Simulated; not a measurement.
Cd (P6_3/mmc, No. 194): the end point of a relaxation at fixed volume with DFT HSE06, scalar-relativistic, plane waves, PAW.

```cif
data_structure
_symmetry_space_group_name_H-M 'P 1'
_symmetry_Int_Tables_number 1
_cell_length_a 3.0592
_cell_length_b 3.0592
_cell_length_c 5.4218
_cell_angle_alpha 90.000
_cell_angle_beta 90.000
_cell_angle_gamma 120.000
_cell_volume 43.94
loop_
_atom_site_label
_atom_site_type_symbol
_atom_site_fract_x
_atom_site_fract_y
_atom_site_fract_z
_atom_site_occupancy
Cd1 Cd 0.33333 0.66667 0.75000 1
Cd2 Cd 0.66667 0.33333 0.25000 1
```

> What will a Z-contrast image along [100] show? Simulation: incoherent imaging, intensity Z^1.6 per atom, probe width 1.30 Å, thin sample. A slight drift was added.

The columns repeat on a rectangular net of 2.65 × 5.42 Å (plane group p2mg). All columns are alike (Cd). The shortest distance between visible columns is 2.65 Å in projection. Along the beam the structure repeats every 3.06 Å (by the cell; the image doesn't show it).

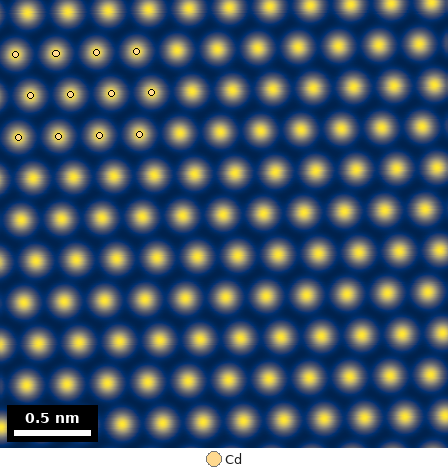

The simulated image, with the columns of the model marked in one corner.

Time and hardware: the HSE06 fixed-volume relaxation behind this (2 atoms in its input) took 69 s of wall time on 4 threads (processor not recorded). The program was a development build.
